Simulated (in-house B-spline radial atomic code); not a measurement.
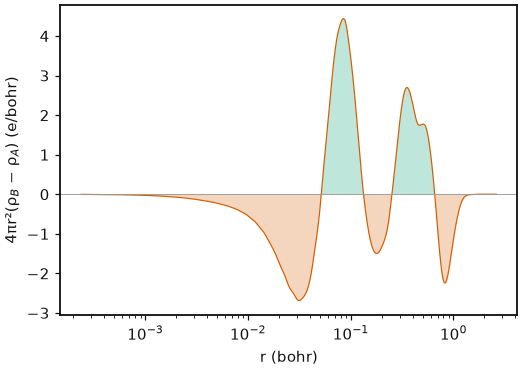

The Po⁶¹⁺ ion was computed in two configurations: [Ar] 3d4 6s1 (open shells shared over both j by 2j + 1); [Ne] 3s2 3p5 3d5 5g1 (open shells shared over both j by 2j + 1). All numbers are computed, not measured: Dirac-Hartree-Fock, average of configuration, Fermi nucleus, basis-set limit (an in-house B-spline radial code).

The plot shows the radial density of run B less that of run A; on the logarithmic r axis, areas aren't charges.

Assign A and B and describe the change of the density.

Answer. A is [Ar] 3d4 6s1 (open shells shared over both j by 2j + 1); B is [Ne] 3s2 3p5 3d5 5g1 (open shells shared over both j by 2j + 1). B holds 0.88 electrons more than A where the difference is positive (most at r = 0.085 bohr) and 0.88 electrons fewer where it is negative (most at r = 0.031 bohr), with no net change. The energy of B less that of A is 242.6 eV.

Of two timed runs behind this, the shorter took 0.42 s of wall time and the longer 0.66 s, on one thread (processor not recorded).
